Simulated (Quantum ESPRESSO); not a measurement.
# CdCl₂: electron bands

A single layer of CdCl₂ with a hexagonal cell, 2.9 Å from its lowest to its highest nuclei, a = 3.905 Å in the plane. The bands below were taken from a PBE calculation by Quantum ESPRESSO (a plane-wave cutoff of 1279 eV). Dots are the computed points. Zero is the top of the valence band.

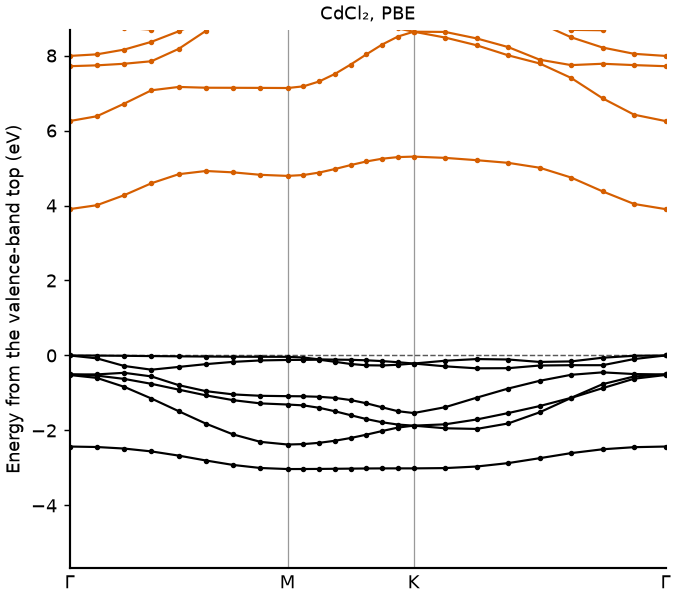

## Exercises

1. Where on the path does the valence band peak?
2. Where does the lowest empty state lie?
3. Is the gap on this path direct, and how large is it?

## Answers

1. At Γ.
2. At Γ.
3. Direct, 3.90 eV.

Gaps from PBE tend to fall short of measured ones, often by a third or more. The run leaves out spin–orbit coupling, which splits some of these bands by up to a few tenths of an eV.

Wall times in the study that this comes from, which may hold more runs than are used here (Quantum ESPRESSO's pw.x, PBE, CdCl2, 3 atoms, cutoff 94 Ry), all on 4 MPI ranks of Arm Neoverse V1, shared host:

| run | k-mesh | wall time |
| --- | --- | --- |
| SCF | 9×9×1 | 40 s |
| bands at fixed density | – | 23 s |

Each time is that of one step. Some steps read the files of earlier runs, which need not all be listed here.

[This study's Quantum ESPRESSO runs used version 7.5.]
